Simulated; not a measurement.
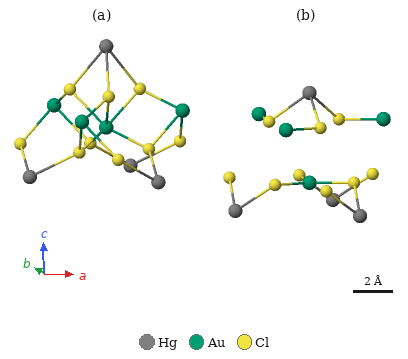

The structure of crystalline HgAuCl$_{3}$ (built on the NaNbO3-148 type type) before (left) and after (right) a relaxation, at one scale.

Style: ball-and-stick. Shown: the atoms within 5.0 Å of the atom that moves most (axes of the conventional cell (3 times the calculation's cell)), slightly off an axis. Lengths and directions refer to the drawn axes.

Method: DFT, PBEsol, plane waves, PAW. Settings: plane-wave cutoff 420 eV; k-point mesh 4 × 4 × 4; occupations fermi dirac; smearing width 0.03 eV; no spin polarisation; cell and atoms relaxed; force threshold 0.01 eV/Å; at most 120 steps.

What changed between the two?

Answer. Over 16 accepted moves (18 points after the start) the energy falls by 281 meV per atom. The largest force component goes from 0.59 to 0.0018 eV/Å. Pressure: −3.82 GPa at the start and 0.01 GPa at the end. The line search rejected the trial step at point 14 of the run. At 1 point the geometry stayed and the basis and grid were re-selected for the new cell (energy shift of 0.4 meV per atom at most each time). The largest moves relative to the cell, 1.27 Å, are those of Au atoms. Largest moves by element: Au 1.27 Å, Cl 0.48 Å, Hg 0.39 Å. The volume changes by −15.3 %, with a = b 7.044 → 6.829 Å (−3.0 %), c 20.277 → 18.280 Å (−9.8 %). Some distances before and after: Au–Cl 2.822 → 3.825 Å, Cl–Hg 3.183 → 2.688 Å, Cl–Hg 3.079 → 2.668 Å, Au–Cl 2.502 → 2.435 Å. Bonds break: Au–Cl (2.82 → 3.82 Å). Bond angles that change, for instance: Cl–Au–Cl 102.2° → 119.8°. The space group stays R-3 (No. 148).

Timing: a run of the PBEsol relaxation behind this (10 atoms in its input) took 89 s (wall time) on 2 threads of AMD EPYC 7R13 (Zen 3), with a peak memory of 0.89 GiB. Launch command: `dft run input.yaml --threads 2 --pin off --max-ram 29491MiB --backend cpu --events-out ev --progress --plain --runs-dir out`. The host was shared with other jobs. The program was a development build.
